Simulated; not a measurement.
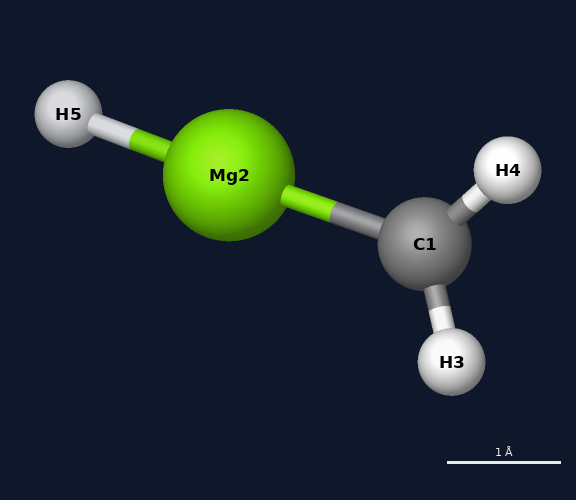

Charge −1, singlet. Computed geometry: PBE0-D4/def2-TZVPD optimisation. No frequency run is at hand to confirm it as a minimum.

What is the geometry at C1?

Answer. C1 has 3 neighbours (Mg2 at 1.98, H3 at 1.10, H4 at 1.10 Å); the arrangement is trigonal planar.

Time and hardware: the PBE0-D4/def2-TZVPD relaxation behind this (5 atoms in its input) took 9.5 s of wall time on 2 threads of Arm Neoverse V2. The host was shared with other jobs. The program was a development build.
